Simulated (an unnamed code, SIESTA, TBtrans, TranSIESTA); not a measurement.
# Green-function transport: Al chain with an O atom bridging one bond (relaxed at zero bias, lead layers held)

Aim: how much does the transmission of Al chain with an O atom bridging one bond (relaxed at zero bias, lead layers held) hang on the level of theory, and what does each level cost? The current runs along the third cell vector; the first and last atoms are layers of the leads.

Main program and level: SIESTA 5.4.2, the unnamed code, TranSIESTA 5.4.2 and TBtrans 5.4.2; PBE, numerical atomic orbitals (DZP), PseudoDojo norm-conserving files converted to PSML; other levels are named step by step, in the first sound run; inputs show where later runs differ.

## (1) Starting point

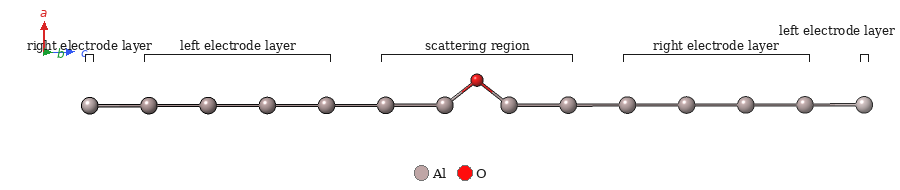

The starting structure, seen from the side, with the c axis across the page (aluminium light grey, oxygen red). Some periodic images of atoms are drawn too.

The cell holds 13 atoms: 12 Al and 1 O. Its edges and angles: a = 9.000 Å, b = 9.000 Å, c = 29.000 Å, α = 90.0°, β = 90.0°, γ = 90.0°. Regions: left electrode layer, 4 atoms (4 Al); scattering region, 5 atoms (4 Al and 1 O); right electrode layer, 4 atoms (4 Al). Vacuum lies along a and b. The structure's axis is c.

## (2) Relaxation with the leads held

Contact distances set the coupling to the leads, so they are relaxed before any transport step; the lead layers are held so that they stay copies of the electrode cell.

File RELAX.fdf:

```
SystemLabel RELAX
NumberOfAtoms 13
NumberOfSpecies 2
%block ChemicalSpeciesLabel
  1 13 Al
  2 8 O
%endblock ChemicalSpeciesLabel
LatticeConstant 1.0 Ang
%block LatticeVectors
  9.000000 0.000000 0.000000
  0.000000 9.000000 0.000000
  0.000000 0.000000 29.000000
%endblock LatticeVectors
AtomicCoordinatesFormat Ang
%block AtomicCoordinatesAndAtomicSpecies
  4.500000 4.500000 1.200000 1
  4.500000 4.500000 3.600000 1
  4.500000 4.500000 6.000000 1
  4.500000 4.500000 8.400000 1
  4.500000 4.500000 10.800000 1
  4.500000 4.500000 13.200000 1
  5.508470 4.500000 14.500000 2
  4.500000 4.500000 15.800000 1
  4.500000 4.500000 18.200000 1
  4.500000 4.500000 20.600000 1
  4.500000 4.500000 23.000000 1
  4.500000 4.500000 25.400000 1
  4.500000 4.500000 27.800000 1
%endblock AtomicCoordinatesAndAtomicSpecies
XC.Functional GGA
XC.Authors PBE
PAO.BasisSize DZP
PAO.EnergyShift 0.01 Ry
PAO.SplitNorm 0.15
Mesh.Cutoff 300 Ry
ElectronicTemperature 800 K
Spin non-polarized
MaxSCFIterations 100
SCF.MustConverge false
SCF.DM.Tolerance 0.0002
SCF.H.Tolerance 0.002 eV
SCF.Mixer.Method Pulay
SCF.Mixer.Weight 0.1
SCF.Mixer.History 10
WriteMullikenPop 1
%block kgrid.MonkhorstPack
  1 0 0 0.0
  0 1 0 0.0
  0 0 4 0.0
%endblock kgrid.MonkhorstPack
MD.TypeOfRun Broyden
MD.Steps 40
MD.MaxForceTol 0.05 eV/Ang
MD.MaxDispl 0.15 Ang
Geometry.Must.Converge false
WriteForces true
WriteMDXmol true
%block Geometry.Constraints
  atom [1 -- 4]
  atom [10 -- 13]
%endblock Geometry.Constraints
```

Started as:

```bash
$ OMP_NUM_THREADS=1 mpirun -n 2 siesta RELAX.fdf > relax.out
```

The log of the run:

```text
[set-up: chosen lines alone; mixer, timer, moment and ruler lines and repeats of a warning are left out throughout]
                           *  WELCOME TO SIESTA  *
reinit: Reading from file RELAX.fdf
reinit: System Label: RELAX
%block PAO.Basis                 # Define Basis set
# WARNING: This information might be incomplete!
Al                    2                    # Species label, number of l-shells
 n=3   0   2                         # n, l, Nzeta
   6.130      4.449
   1.000      1.000
 n=3   1   2 P   1                   # n, l, Nzeta, Polarization, NzetaPol
   7.969      5.883
   1.000      1.000
O                     2                    # Species label, number of l-shells
 n=2   0   2                         # n, l, Nzeta
   3.532      2.299
   1.000      1.000
 n=2   1   2 P   1                   # n, l, Nzeta, Polarization, NzetaPol
   4.300      2.782
   1.000      1.000
%endblock PAO.Basis
siesta: System type = chain
initatomlists: Number of atoms, orbitals, and projectors:     13   169   229
redata: Spin configuration                          = none
redata: Mesh Cutoff                                 =   300.0000 Ry
redata: Max. number of SCF Iter                     =      100
Total number of electrons:    42.000000
siesta: k-grid: Number of k-points = 3
  [ 1 -- 4 ]
  [ 10 -- 13 ]
                        Begin Broyden opt. move =      0
Attempting to read DM from file... Failed...
InitMesh: MESH = 96 x 96 x 320 = 2949120
InitMesh: Mesh cutoff (required, used) =   300.000   314.456 Ry
[...]
iscf     Eharris(eV)        E_KS(eV)     FreeEng(eV)     dDmax    Ef(eV) dHmax(eV)
   scf:    1    -1169.311974    -1177.577527    -1177.845037  1.619949 -3.934428 12.454787
   scf:    2    -1176.213746    -1178.330989    -1178.618105  0.073311 -3.923837 12.198616
   scf:    3    -1180.407385    -1179.926836    -1180.212666  0.029566 -3.917430  8.914790
   scf:    4    -1180.906293    -1181.154302    -1181.449788  0.087713 -3.865718  1.212944
   scf:    5    -1181.387265    -1181.333402    -1181.628966  0.028061 -3.864272  0.448865
   scf:    6    -1181.381723    -1181.374265    -1181.667226  0.020632 -3.850230  0.394966
   scf:    7    -1181.322977    -1181.365068    -1181.659702  0.025834 -3.842706  0.899260
   scf:    8    -1180.881585    -1181.238914    -1181.528846  0.045116 -3.841655  2.420131
   scf:    9    -1181.436752    -1181.384806    -1181.678922  0.032327 -3.840626  0.366973
   scf:   10    -1181.335590    -1181.371225    -1181.666531  0.020913 -3.854141  0.384589
   scf:   11    -1181.391832    -1181.383874    -1181.679687  0.004337 -3.857901  0.195546
   scf:   12    -1181.386534    -1181.385673    -1181.681603  0.001110 -3.857856  0.145301
[... 322 or more further cycles, with the geometry moves between them ...]
   scf:    4    -1186.349072    -1181.232456    -1181.512364  0.087667 -3.874162  2.539382
   scf:    5    -1181.753457    -1181.522281    -1181.804230  0.012225 -3.871279  2.040522
   scf:    6    -1182.079783    -1181.843568    -1182.127643  0.012745 -3.866604  1.242597
   scf:    7    -1181.771973    -1182.000219    -1182.283372  0.020408 -3.858799  0.557760
   scf:    8    -1182.044189    -1182.035318    -1182.319506  0.007180 -3.859318  0.100157
   scf:    9    -1182.023926    -1182.033379    -1182.317623  0.003287 -3.859658  0.152341
   scf:   10    -1182.024216    -1182.034894    -1182.318041  0.005465 -3.858921  0.152445
   scf:   11    -1182.034520    -1182.036675    -1182.320906  0.003172 -3.858950  0.036028
   scf:   12    -1182.037106    -1182.037044    -1182.320989  0.001111 -3.859240  0.030953
   scf:   13    -1182.037395    -1182.037253    -1182.321072  0.000326 -3.859423  0.006165
   scf:   14    -1182.037128    -1182.037194    -1182.321077  0.000157 -3.859615  0.002392
   scf:   15    -1182.037175    -1182.037185    -1182.321077  0.000143 -3.859808  0.001866
SCF Convergence by DM+H criterion
max |DM_out - DM_in|         :     0.0001425451
max |H_out - H_in|      (eV) :     0.0018658350
SCF cycle converged after 15 iterations
[...]
siesta: E_KS(eV) =            -1182.0372
[...]
Max    0.044419    constrained
[...]
outcoor: Relaxed atomic coordinates (Ang):
[...]
siesta: Final energy (eV):
siesta:  Band Struct. =    -326.916261
siesta:       Kinetic =     545.056068
siesta:       Hartree =     941.404462
siesta:         Edftu =       0.000000
siesta:       Eso     =       0.000000
siesta:    Ext. field =       0.000000
siesta:         Exch. =    -391.221902
siesta:         Corr. =     -44.985416
siesta:     Bulk bias =       0.000000
siesta:   Exch.-corr. =    -436.207319
siesta:  Ion-electron =   -2316.807815
siesta:       Ion-ion =      84.517419
siesta:       Ekinion =       0.000000
siesta: D3 dispersion =       0.000000
siesta:         Total =   -1182.037185
siesta:         Fermi =      -3.859808
siesta: Atomic forces (eV/Ang):
siesta:      1   -0.011854    0.000000   -0.055707
siesta:      2    0.025537   -0.000000   -0.032842
siesta:      3   -0.005248    0.000001    0.160295
siesta:      4   -0.019864   -0.000001   -0.021975
siesta:      5    0.015300    0.000000   -0.044419
siesta:      6    0.011191    0.000000   -0.005943
siesta:      7   -0.035121    0.000002   -0.001174
siesta:      8    0.010106   -0.000001   -0.000371
siesta:      9    0.013215    0.000000    0.041326
siesta:     10   -0.016617   -0.000000    0.033088
siesta:     11   -0.006584    0.000000   -0.161194
siesta:     12    0.026309   -0.000000    0.033457
siesta:     13   -0.012099    0.000000    0.055518
siesta: ----------------------------------------
siesta:    Tot   -0.005729    0.000001    0.000059
[...]
WARNING: BASIS_ENTHALPY and BASIS_HARRIS_ENTHALPY files are deprecated. They will be removed in future releases.
[...]
Mulliken Atomic Populations:
Atom #   charge [q] valence [e]  Species
     1    -0.002613    3.002613  Al
     2     0.006495    2.993505  Al
     3    -0.000748    3.000748  Al
     4    -0.033764    3.033764  Al
     5     0.054007    2.945993  Al
     6     0.168848    2.831152  Al
     7    -0.384253    6.384253  O
     8     0.168878    2.831122  Al
     9     0.053802    2.946198  Al
    10    -0.033904    3.033904  Al
    11    -0.000626    3.000626  Al
    12     0.006519    2.993481  Al
    13    -0.002641    3.002641  Al
--------------------
 Total     0.000000
[...]
Job completed
Job completed
```

Wall time 17 min (2 MPI ranks of Arm Neoverse V1, shared host); peak memory 0.92 GiB.

Relaxation path (22 of 30):

```
step  energy less that of the first step (eV)
   1                                   0.0000
   2                                  -0.3663
   4                                  -0.6136
   5                                  -0.6573
   7                                  -0.5182
   8                                  -0.2987
   9                                  -0.6510
  11                                  -0.3574
  12                                  -0.6131
  13                                  -0.6566
  15                                  -0.5718
  16                                  -0.5723
  18                                  -0.4505
  19                                  -0.5754
  20                                  -0.5722
  22                                  -0.4557
  23                                  -0.5722
  24                                  -0.5972
  26                                  -0.6398
  27                                  -0.6117
  29                                  -0.6150
  30                                  -0.6258
```

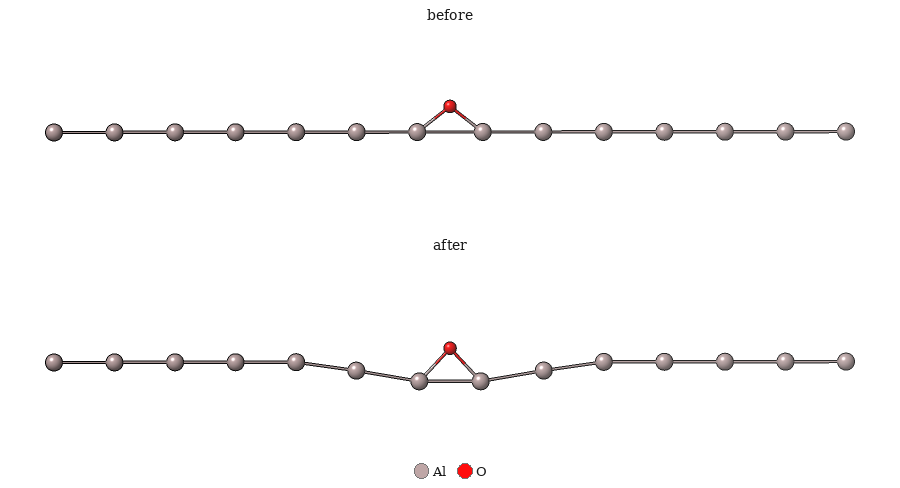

The structure before and after the relaxation, drawn at the same scale.

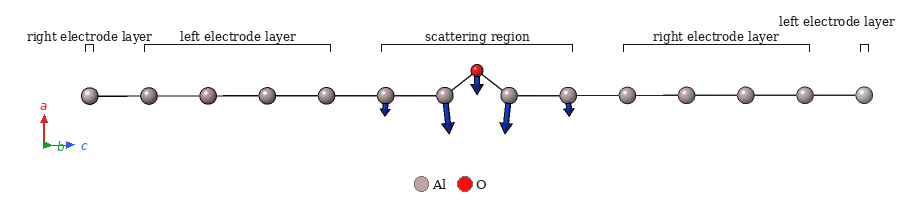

Displacements in the relaxation, exaggerated; the longest in the cell stands for 0.76 Å. Some periodic images of atoms are drawn too.

The atoms that moved most (Å):

```
atom      dx     dy      dz  length
 Al8  -0.760  0.000  -0.082   0.764
 Al6  -0.759  0.000   0.085   0.764
  O7  -0.466  0.000   0.002   0.466
 Al9  -0.339  0.000   0.016   0.339
 Al5  -0.334  0.000  -0.014   0.335
```

This step gave:

```yaml
free_energy: -1182.3211 eV
fermi_energy: -3.860 eV
orbitals: 169
largest_force_component_on_a_free_atom: 0.04442 eV/Å
geometry_steps: 31
```

The path lists 30 of the run's 31 geometries; the energy of the last one is missing from the table. From the first geometry to the last the energy changes by -0.650 eV.

(Continued in part 2 of 5.)

[Logs are printed without paths, hosts, clocks, repeated set-up lines and the standing remarks that a program may print on its own settings, such as how far it seeks lower states.]

[Hosts, paths, dates, database ids (printed as entryN), source tags and the programs' standing remarks are cut or masked in the printed files.]

[The hand estimate by Mott's formula is printed only where it lies within 25 % of the full integral.]
